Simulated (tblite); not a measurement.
## Geometry relaxation of C₃H₃F₃GeO (part 2 of 2)

The same run, continued: C₃H₃F₃GeO; GFN2-xTB geometry optimisation, gas phase (tblite 0.8.0). It belongs to a series of runs on one base structure; here: H on C replaced by CHF2.

Geometry of the input (Å):
```
F  0.7595  2.0925  -0.3894
C  0.6733  0.7629  -0.1930
C  -0.3628  -0.1300  -0.0131
C  -1.8448  0.1073  -0.0332
F  -2.4652  -0.8678  0.7522
F  -2.3191  0.0239  -1.3244
O  0.3993  -1.3469  0.0546
Ge 1.9301  -0.5072  0.1641
H  -2.0686  1.0992  0.3939
H  2.8434  -0.8001  -1.0468
H  2.4603  -0.4309  1.6090
```

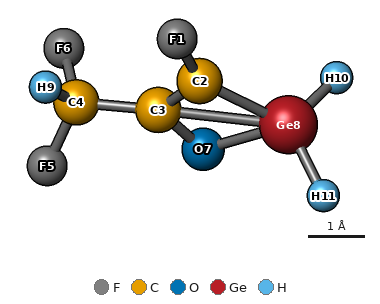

Figure 1. The geometry at step 57 of the log (ball-and-stick view, seen at a tilt; atoms are numbered from 1 in the order of the input).

Trajectory as extended XYZ, continued:
```
11
Properties=species:S:1:pos:R:3:forces:R:3 step=34 energy=-764.38673
F     0.5010    2.2520   -0.2974    0.0040   0.0470  -0.0300
C     0.6519    0.9322   -0.1380   -0.0500   0.0190   0.0590
C    -0.2935   -0.0035   -0.0067   -0.0250  -0.0360  -0.0060
C    -1.7905    0.0916   -0.0610   -0.0160   0.0040   0.0090
F    -2.3654   -0.8558    0.7050   -0.0210  -0.0190  -0.0060
F    -2.2399   -0.1024   -1.3280    0.0100  -0.0110   0.0200
O     0.2964   -1.2192    0.1809    0.0090  -0.0140   0.0090
Ge    2.0072   -0.4556    0.1398    0.0740  -0.0260  -0.0100
H    -2.1573    1.0749    0.2767    0.0420   0.0310  -0.0320
H     2.7713   -1.0767   -1.0024   -0.0150   0.0180   0.0210
H     2.6242   -0.6349    1.5050   -0.0130  -0.0130  -0.0350
11
Properties=species:S:1:pos:R:3:forces:R:3 step=36 energy=-764.38808
F     0.4977    2.2518   -0.2932    0.0040   0.0440  -0.0230
C     0.6478    0.9324   -0.1268   -0.0150   0.0340   0.0730
C    -0.2974   -0.0031    0.0055    0.0280  -0.0420  -0.0320
C    -1.7935    0.0915   -0.0630    0.0170   0.0030   0.0000
F    -2.3765   -0.8476    0.7072   -0.0260   0.0110  -0.0130
F    -2.2262   -0.1173   -1.3335   -0.0110  -0.0130   0.0210
O     0.2931   -1.2171    0.1927    0.0530  -0.0430   0.0330
Ge    2.0112   -0.4537    0.1433   -0.0230  -0.0110  -0.0140
H    -2.1583    1.0815    0.2564    0.0130   0.0120  -0.0170
H     2.7590   -1.0665   -1.0133   -0.0090   0.0090   0.0160
H     2.6483   -0.6491    1.4987   -0.0310  -0.0030  -0.0450
11
Properties=species:S:1:pos:R:3:forces:R:3 step=38 energy=-764.38951
F     0.4955    2.2550   -0.2896   -0.0090  -0.0340  -0.0010
C     0.6428    0.9357   -0.1087    0.0340   0.0070   0.0580
C    -0.2992   -0.0049    0.0160    0.0460   0.0050  -0.0140
C    -1.7950    0.0912   -0.0652    0.0370  -0.0130  -0.0170
F    -2.3891   -0.8385    0.7084   -0.0160   0.0450  -0.0050
F    -2.2124   -0.1347   -1.3377   -0.0280  -0.0100  -0.0010
O     0.2936   -1.2171    0.2075    0.0520  -0.0020   0.0230
Ge    2.0136   -0.4522    0.1458   -0.0970   0.0300  -0.0080
H    -2.1593    1.0887    0.2332    0.0110  -0.0270   0.0010
H     2.7437   -1.0567   -1.0237    0.0030  -0.0030  -0.0100
H     2.6711   -0.6636    1.4881   -0.0310   0.0030  -0.0280
11
Properties=species:S:1:pos:R:3:forces:R:3 step=40 energy=-764.39089
F     0.4951    2.2556   -0.2848   -0.0220  -0.0580   0.0140
C     0.6410    0.9386   -0.0852    0.0300  -0.0200   0.0170
C    -0.2986   -0.0067    0.0254    0.0040   0.0280   0.0210
C    -1.7942    0.0903   -0.0694    0.0190  -0.0130  -0.0290
F    -2.4027   -0.8260    0.7090    0.0100   0.0480   0.0140
F    -2.2006   -0.1539   -1.3421   -0.0180  -0.0050  -0.0210
O     0.2961   -1.2178    0.2265    0.0100   0.0350  -0.0100
Ge    2.0101   -0.4523    0.1477   -0.0200   0.0230  -0.0020
H    -2.1593    1.0939    0.2087    0.0250  -0.0430   0.0090
H     2.7274   -1.0437   -1.0370   -0.0130   0.0000  -0.0050
H     2.6912   -0.6753    1.4751   -0.0240   0.0030  -0.0070
11
Properties=species:S:1:pos:R:3:forces:R:3 step=42 energy=-764.39146
F     0.4941    2.2530   -0.2817   -0.0180  -0.0010   0.0100
C     0.6420    0.9387   -0.0744   -0.0010  -0.0060  -0.0040
C    -0.2983   -0.0062    0.0304   -0.0120  -0.0040   0.0090
C    -1.7929    0.0894   -0.0729   -0.0010   0.0020  -0.0170
F    -2.4076   -0.8184    0.7101    0.0160   0.0180   0.0200
F    -2.1966   -0.1623   -1.3451    0.0030  -0.0060  -0.0120
O     0.2971   -1.2167    0.2345   -0.0070   0.0030  -0.0150
Ge    2.0078   -0.4519    0.1484    0.0440  -0.0050   0.0000
H    -2.1579    1.0940    0.1988    0.0200  -0.0090   0.0010
H     2.7198   -1.0377   -1.0433   -0.0250   0.0050   0.0040
H     2.6980   -0.6793    1.4694   -0.0180   0.0020   0.0030
11
Properties=species:S:1:pos:R:3:forces:R:3 step=44 energy=-764.39168
F     0.4918    2.2523   -0.2794   -0.0110   0.0170   0.0110
C     0.6419    0.9388   -0.0697   -0.0070   0.0050  -0.0070
C    -0.2985   -0.0058    0.0336    0.0060  -0.0160  -0.0160
C    -1.7924    0.0891   -0.0753    0.0000   0.0040   0.0030
F    -2.4091   -0.8137    0.7120    0.0080   0.0000   0.0100
F    -2.1937   -0.1672   -1.3475    0.0080  -0.0090   0.0050
O     0.2974   -1.2156    0.2370    0.0010  -0.0180  -0.0070
Ge    2.0093   -0.4507    0.1488    0.0090  -0.0020   0.0030
H    -2.1569    1.0939    0.1935    0.0110   0.0170  -0.0080
H     2.7140   -1.0358   -1.0458   -0.0140   0.0010  -0.0080
H     2.7017   -0.6826    1.4668   -0.0100   0.0020   0.0140
11
Properties=species:S:1:pos:R:3:forces:R:3 step=46 energy=-764.39187
F     0.4887    2.2530   -0.2765   -0.0060  -0.0030   0.0150
C     0.6411    0.9394   -0.0661   -0.0010   0.0010  -0.0070
C    -0.2982   -0.0069    0.0351    0.0150  -0.0020  -0.0210
C    -1.7918    0.0890   -0.0770    0.0110  -0.0020   0.0150
F    -2.4098   -0.8093    0.7145    0.0020  -0.0030  -0.0010
F    -2.1904   -0.1722   -1.3490    0.0010  -0.0100   0.0150
O     0.2981   -1.2162    0.2383    0.0100  -0.0060  -0.0060
Ge    2.0113   -0.4496    0.1495   -0.0380   0.0090   0.0040
H    -2.1552    1.0951    0.1881    0.0080   0.0200  -0.0160
H     2.7075   -1.0342   -1.0485    0.0010  -0.0040  -0.0200
H     2.7041   -0.6854    1.4656   -0.0020   0.0010   0.0220
11
Properties=species:S:1:pos:R:3:forces:R:3 step=48 energy=-764.39221
F     0.4829    2.2533   -0.2707    0.0000  -0.0200   0.0160
C     0.6403    0.9394   -0.0618    0.0050  -0.0060  -0.0070
C    -0.2965   -0.0099    0.0342    0.0070   0.0170  -0.0010
C    -1.7896    0.0889   -0.0789    0.0150  -0.0060   0.0160
F    -2.4098   -0.8023    0.7191   -0.0040   0.0010  -0.0080
F    -2.1868   -0.1802   -1.3495   -0.0130  -0.0090   0.0180
O     0.3000   -1.2186    0.2384    0.0140   0.0170  -0.0140
Ge    2.0121   -0.4485    0.1507   -0.0450   0.0050  -0.0010
H    -2.1489    1.0985    0.1798    0.0040   0.0060  -0.0220
H     2.6983   -1.0305   -1.0544    0.0140  -0.0030  -0.0090
H     2.7035   -0.6875    1.4671    0.0050  -0.0010   0.0120
11
Properties=species:S:1:pos:R:3:forces:R:3 step=49 energy=-764.39233
F     0.4809    2.2527   -0.2684    0.0020  -0.0120   0.0130
C     0.6403    0.9390   -0.0613    0.0060  -0.0040  -0.0070
C    -0.2958   -0.0110    0.0331   -0.0010   0.0150   0.0090
C    -1.7884    0.0889   -0.0790    0.0070  -0.0030   0.0090
F    -2.4094   -0.8002    0.7206   -0.0050   0.0030  -0.0030
F    -2.1867   -0.1824   -1.3488   -0.0160  -0.0080   0.0140
O     0.3008   -1.2196    0.2374    0.0090   0.0150  -0.0160
Ge    2.0113   -0.4486    0.1509   -0.0190  -0.0040  -0.0030
H    -2.1456    1.1000    0.1774    0.0000  -0.0010  -0.0210
H     2.6964   -1.0289   -1.0566    0.0130   0.0000   0.0040
H     2.7017   -0.6873    1.4689    0.0030  -0.0010   0.0000
11
Properties=species:S:1:pos:R:3:forces:R:3 step=51 energy=-764.39244
F     0.4801    2.2520   -0.2665    0.0040   0.0100   0.0080
C     0.6407    0.9385   -0.0617    0.0030   0.0030  -0.0030
C    -0.2956   -0.0109    0.0329   -0.0050   0.0010   0.0090
C    -1.7877    0.0888   -0.0787   -0.0070   0.0020  -0.0030
F    -2.4095   -0.7991    0.7213   -0.0030   0.0050   0.0080
F    -2.1876   -0.1840   -1.3477   -0.0100  -0.0080   0.0050
O     0.3014   -1.2196    0.2362   -0.0010  -0.0030  -0.0120
Ge    2.0101   -0.4493    0.1510    0.0160  -0.0110  -0.0020
H    -2.1437    1.1009    0.1752   -0.0040  -0.0020  -0.0120
H     2.6964   -1.0278   -1.0578    0.0090   0.0030   0.0140
H     2.7008   -0.6868    1.4700   -0.0030  -0.0010  -0.0120
11
Properties=species:S:1:pos:R:3:forces:R:3 step=53 energy=-764.39257
F     0.4791    2.2524   -0.2615    0.0090   0.0180   0.0070
C     0.6412    0.9388   -0.0598   -0.0040   0.0050   0.0050
C    -0.2955   -0.0101    0.0351   -0.0020  -0.0110  -0.0090
C    -1.7873    0.0886   -0.0791   -0.0160   0.0040  -0.0100
F    -2.4113   -0.7953    0.7235    0.0010   0.0090   0.0190
F    -2.1872   -0.1903   -1.3468    0.0020  -0.0130  -0.0080
O     0.3022   -1.2192    0.2354   -0.0120  -0.0170  -0.0030
Ge    2.0099   -0.4503    0.1513    0.0200   0.0010  -0.0030
H    -2.1431    1.1024    0.1671   -0.0080   0.0040   0.0040
H     2.6938   -1.0256   -1.0597    0.0140   0.0000   0.0090
H     2.7035   -0.6889    1.4686   -0.0050  -0.0010  -0.0120
11
Properties=species:S:1:pos:R:3:forces:R:3 step=55 energy=-764.39278
F     0.4768    2.2543   -0.2514    0.0160  -0.0030   0.0080
C     0.6414    0.9398   -0.0546   -0.0150  -0.0030   0.0140
C    -0.2950   -0.0101    0.0381   -0.0030  -0.0070  -0.0290
C    -1.7870    0.0885   -0.0810   -0.0060   0.0000  -0.0060
F    -2.4144   -0.7861    0.7297    0.0070   0.0180   0.0200
F    -2.1850   -0.2037   -1.3460    0.0100  -0.0180  -0.0140
O     0.3033   -1.2199    0.2339   -0.0160  -0.0050   0.0040
Ge    2.0110   -0.4507    0.1517   -0.0130   0.0230  -0.0080
H    -2.1418    1.1056    0.1517   -0.0090   0.0050   0.0170
H     2.6880   -1.0215   -1.0632    0.0290  -0.0070  -0.0080
H     2.7081   -0.6935    1.4651    0.0000  -0.0040   0.0020
11
Properties=species:S:1:pos:R:3:forces:R:3 step=57 energy=-764.39337
F     0.4726    2.2583   -0.2260    0.0220  -0.0520   0.0090
C     0.6406    0.9407   -0.0444   -0.0310  -0.0190   0.0240
C    -0.2944   -0.0124    0.0390   -0.0120   0.0140  -0.0430
C    -1.7869    0.0884   -0.0855    0.0190  -0.0090   0.0090
F    -2.4198   -0.7615    0.7484    0.0170   0.0320   0.0030
F    -2.1843   -0.2359   -1.3426    0.0120  -0.0190  -0.0040
O     0.3048   -1.2238    0.2243   -0.0080   0.0390   0.0020
Ge    2.0130   -0.4506    0.1506   -0.0710   0.0440  -0.0150
H    -2.1362    1.1136    0.1196   -0.0100  -0.0050   0.0180
H     2.6846   -1.0121   -1.0685    0.0490  -0.0150  -0.0340
H     2.7114   -0.7020    1.4589    0.0120  -0.0110   0.0320
11
Properties=species:S:1:pos:R:3:forces:R:3 step=59 energy=-764.39494
F     0.4695    2.2628   -0.1749    0.0150  -0.1110  -0.0050
C     0.6378    0.9387   -0.0370   -0.0400  -0.0160   0.0290
C    -0.2952   -0.0189    0.0265   -0.0240   0.0360  -0.0250
C    -1.7886    0.0888   -0.0911    0.0500  -0.0200   0.0300
F    -2.4236   -0.7116    0.7914    0.0360   0.0390  -0.0260
F    -2.1998   -0.2931   -1.3266    0.0020  -0.0060   0.0170
O     0.3050   -1.2337    0.1847    0.0200   0.0950  -0.0120
Ge    2.0137   -0.4501    0.1425   -0.0990   0.0320  -0.0140
H    -2.1210    1.1272    0.0710   -0.0280  -0.0130  -0.0030
H     2.7115   -0.9970   -1.0669    0.0470  -0.0140  -0.0610
H     2.6960   -0.7104    1.4546    0.0220  -0.0240   0.0690
11
Properties=species:S:1:pos:R:3:forces:R:3 step=61 energy=-764.39593
F     0.4754    2.2593   -0.1557   -0.0180   0.0280  -0.0310
C     0.6350    0.9355   -0.0431    0.0110   0.0030   0.0180
C    -0.2988   -0.0195    0.0116   -0.0020   0.0100   0.0140
C    -1.7906    0.0892   -0.0903    0.0480   0.0370  -0.0020
F    -2.4167   -0.6935    0.8093   -0.0160  -0.0550   0.0610
F    -2.2173   -0.3086   -1.3139   -0.0190  -0.0120  -0.0380
O     0.3024   -1.2344    0.1562    0.0170  -0.0120  -0.0220
Ge    2.0089   -0.4501    0.1344    0.0520  -0.0420   0.0060
H    -2.1182    1.1290    0.0645   -0.0370   0.0410  -0.0200
H     2.7483   -0.9967   -1.0590   -0.0220   0.0210  -0.0030
H     2.6769   -0.7075    1.4599   -0.0150  -0.0190   0.0170
11
Properties=species:S:1:pos:R:3:forces:R:3 step=63 energy=-764.39672
F     0.4699    2.2613   -0.1364   -0.0050   0.0010  -0.0280
C     0.6349    0.9368   -0.0289    0.0060   0.0080   0.0220
C    -0.2979   -0.0198    0.0170   -0.0010   0.0040   0.0030
C    -1.7887    0.0892   -0.0948   -0.0250   0.0090  -0.0030
F    -2.4227   -0.6734    0.8215    0.0340   0.0230  -0.0220
F    -2.2106   -0.3368   -1.3129    0.0060   0.0100   0.0470
O     0.3047   -1.2352    0.1559    0.0020   0.0020  -0.0150
Ge    2.0102   -0.4508    0.1358    0.0210  -0.0170   0.0070
H    -2.1147    1.1354    0.0327   -0.0250  -0.0340  -0.0150
H     2.7333   -0.9864   -1.0704    0.0000   0.0150  -0.0120
H     2.6870   -0.7176    1.4547   -0.0120  -0.0210   0.0170
11
Properties=species:S:1:pos:R:3:forces:R:3 step=65 energy=-764.39763
F     0.4637    2.2631   -0.1041    0.0110   0.0000  -0.0200
C     0.6348    0.9382   -0.0089    0.0130   0.0060   0.0100
C    -0.2970   -0.0198    0.0178    0.0060   0.0040  -0.0110
C    -1.7872    0.0904   -0.1005   -0.0350  -0.0190  -0.0050
F    -2.4252   -0.6337    0.8453    0.0390   0.0300  -0.0260
F    -2.2100   -0.3829   -1.3001    0.0090   0.0000   0.0340
O     0.3074   -1.2367    0.1389   -0.0120  -0.0050   0.0040
Ge    2.0126   -0.4530    0.1347   -0.0190   0.0190   0.0130
H    -2.1125    1.1408   -0.0174   -0.0100  -0.0220   0.0080
H     2.7290   -0.9700   -1.0829    0.0130   0.0150  -0.0100
H     2.6899   -0.7336    1.4513   -0.0140  -0.0280   0.0030
11
Properties=species:S:1:pos:R:3:forces:R:3 step=67 energy=-764.39834
F     0.4609    2.2628   -0.0768    0.0180   0.0100  -0.0090
C     0.6346    0.9374    0.0042    0.0080   0.0060  -0.0200
C    -0.2969   -0.0211    0.0094    0.0050   0.0100  -0.0050
C    -1.7880    0.0919   -0.1044    0.0250  -0.0070  -0.0030
F    -2.4206   -0.5928    0.8717    0.0000  -0.0300   0.0390
F    -2.2206   -0.4221   -1.2803   -0.0140  -0.0360  -0.0390
O     0.3076   -1.2402    0.1098   -0.0050   0.0040   0.0090
Ge    2.0136   -0.4547    0.1307   -0.0170   0.0110   0.0120
H    -2.1117    1.1432   -0.0561    0.0050   0.0380   0.0120
H     2.7491   -0.9535   -1.0862   -0.0100   0.0260   0.0120
H     2.6774   -0.7483    1.4522   -0.0160  -0.0330  -0.0070
11
Properties=species:S:1:pos:R:3:forces:R:3 step=68 energy=-764.39848
F     0.4583    2.2632   -0.0521    0.0220  -0.0020  -0.0070
C     0.6341    0.9368    0.0131   -0.0060   0.0060  -0.0330
C    -0.2968   -0.0226    0.0032    0.0000   0.0110  -0.0030
C    -1.7882    0.0924   -0.1079   -0.0040  -0.0150  -0.0070
F    -2.4184   -0.5613    0.8938    0.0240  -0.0030  -0.0200
F    -2.2284   -0.4550   -1.2671   -0.0020  -0.0090   0.0290
O     0.3082   -1.2430    0.0881   -0.0020   0.0300   0.0090
Ge    2.0138   -0.4554    0.1274   -0.0070   0.0010   0.0100
H    -2.1083    1.1475   -0.0874    0.0170  -0.0160   0.0060
H     2.7623   -0.9412   -1.0886   -0.0250   0.0330   0.0250
H     2.6687   -0.7588    1.4514   -0.0170  -0.0360  -0.0110
11
Properties=species:S:1:pos:R:3:forces:R:3 step=70 energy=-764.39898
F     0.4589    2.2630   -0.0598    0.0220   0.0200  -0.0090
C     0.6349    0.9372    0.0072    0.0020   0.0120  -0.0200
C    -0.2960   -0.0216    0.0022   -0.0100   0.0060  -0.0090
C    -1.7875    0.0920   -0.1070    0.0230   0.0130   0.0020
F    -2.4146   -0.5691    0.8895   -0.0020  -0.0320   0.0310
F    -2.2291   -0.4469   -1.2679   -0.0130  -0.0300  -0.0260
O     0.3089   -1.2413    0.0905   -0.0070   0.0000   0.0120
Ge    2.0132   -0.4550    0.1291   -0.0060   0.0090   0.0090
H    -2.1086    1.1458   -0.0778    0.0120   0.0120   0.0030
H     2.7603   -0.9418   -1.0850   -0.0090   0.0230   0.0070
H     2.6651   -0.7596    1.4530   -0.0110  -0.0330   0.0010
11
Properties=species:S:1:pos:R:3:forces:R:3 step=72 energy=-764.40069
F     0.4609    2.2676   -0.0155    0.0250   0.0460  -0.0030
C     0.6381    0.9413    0.0121   -0.0140   0.0070   0.0070
C    -0.2930   -0.0164   -0.0228   -0.0310  -0.0150  -0.0360
C    -1.7854    0.0923   -0.1152   -0.0260  -0.0020  -0.0020
F    -2.3853   -0.4978    0.9450    0.0020   0.0020  -0.0160
F    -2.2565   -0.5313   -1.2219    0.0230   0.0450   0.0550
O     0.3111   -1.2386    0.0309   -0.0100  -0.0140   0.0250
Ge    2.0103   -0.4555    0.1300    0.0070   0.0140   0.0010
H    -2.1052    1.1485   -0.1467    0.0080  -0.0620  -0.0220
H     2.7894   -0.8936   -1.0794    0.0160  -0.0020  -0.0240
H     2.6210   -0.8138    1.4577   -0.0010  -0.0180   0.0140
11
Properties=species:S:1:pos:R:3:forces:R:3 step=74 energy=-764.40129
F     0.4704    2.2718   -0.0210    0.0050   0.0230   0.0030
C     0.6381    0.9441    0.0145   -0.0120  -0.0130   0.0010
C    -0.2946   -0.0128   -0.0245    0.0110   0.0160  -0.0070
C    -1.7869    0.0921   -0.1157    0.0050  -0.0010  -0.0010
F    -2.3821   -0.4977    0.9459   -0.0180  -0.0100   0.0320
F    -2.2554   -0.5380   -1.2175   -0.0040   0.0160  -0.0150
O     0.3073   -1.2357    0.0347    0.0080  -0.0040   0.0130
Ge    2.0094   -0.4544    0.1329    0.0020   0.0040  -0.0040
H    -2.1123    1.1450   -0.1514    0.0040  -0.0200  -0.0160
H     2.7895   -0.8842   -1.0802    0.0050  -0.0050  -0.0150
H     2.6221   -0.8275    1.4564   -0.0060  -0.0060   0.0090
11
Properties=species:S:1:pos:R:3:forces:R:3 step=76 energy=-764.40142
F     0.4723    2.2738   -0.0207    0.0030  -0.0030   0.0050
C     0.6379    0.9454    0.0199    0.0030   0.0110  -0.0090
C    -0.2945   -0.0113   -0.0225   -0.0010  -0.0040   0.0060
C    -1.7869    0.0915   -0.1167   -0.0010  -0.0110   0.0080
F    -2.3838   -0.4970    0.9458   -0.0040   0.0030   0.0030
F    -2.2517   -0.5407   -1.2187   -0.0060   0.0030  -0.0090
O     0.3071   -1.2344    0.0402    0.0050   0.0060   0.0060
Ge    2.0096   -0.4539    0.1335    0.0020   0.0030  -0.0010
H    -2.1142    1.1431   -0.1569    0.0030  -0.0030  -0.0050
H     2.7832   -0.8833   -1.0846    0.0010  -0.0010  -0.0050
H     2.6266   -0.8304    1.4547   -0.0050  -0.0030   0.0020
11
Properties=species:S:1:pos:R:3:forces:R:3 step=78 energy=-764.40146
F     0.4724    2.2741   -0.0216    0.0010  -0.0040   0.0020
C     0.6377    0.9457    0.0188    0.0040   0.0060  -0.0040
C    -0.2945   -0.0114   -0.0210   -0.0030  -0.0060   0.0050
C    -1.7868    0.0906   -0.1162   -0.0020  -0.0030   0.0020
F    -2.3855   -0.4994    0.9444    0.0000   0.0030  -0.0070
F    -2.2509   -0.5378   -1.2210   -0.0010  -0.0020   0.0010
O     0.3076   -1.2342    0.0434    0.0020   0.0020   0.0030
Ge    2.0097   -0.4535    0.1337    0.0050   0.0030  -0.0020
H    -2.1130    1.1424   -0.1555   -0.0030   0.0030   0.0010
H     2.7811   -0.8844   -1.0856    0.0010   0.0000  -0.0020
H     2.6278   -0.8294    1.4546   -0.0050  -0.0020   0.0000
```

Key numbers:

| quantity | value |
| --- | --- |
| outcome | converged |
| total energy | −764.4015 eV |
| hardware | 1 CPU thread, shared host |
| wall time | 1.4 s |
| peak memory | 0.18 GiB |

Hardware used: one thread of Intel Xeon at 2.5 GHz. The machine was shared with other jobs.
